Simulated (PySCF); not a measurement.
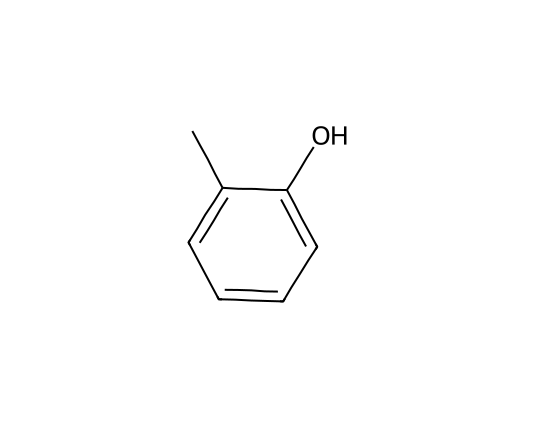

Simulated data, not a measurement (program: PySCF).

A structural formula.

Question: Write the SMILES.

Answer: Cc1ccccc1O

Question: What is the molecular formula?

Answer: C7H8O.

Question: An optimisation with PBE0-D3(BJ)/def2-SVP gave a structure of which point group?

Answer: Cs.

The PBE0-D3(BJ)/def2-SVP geometry optimisation behind this (16 atoms in its input) took 46 s on one thread (processor not recorded).
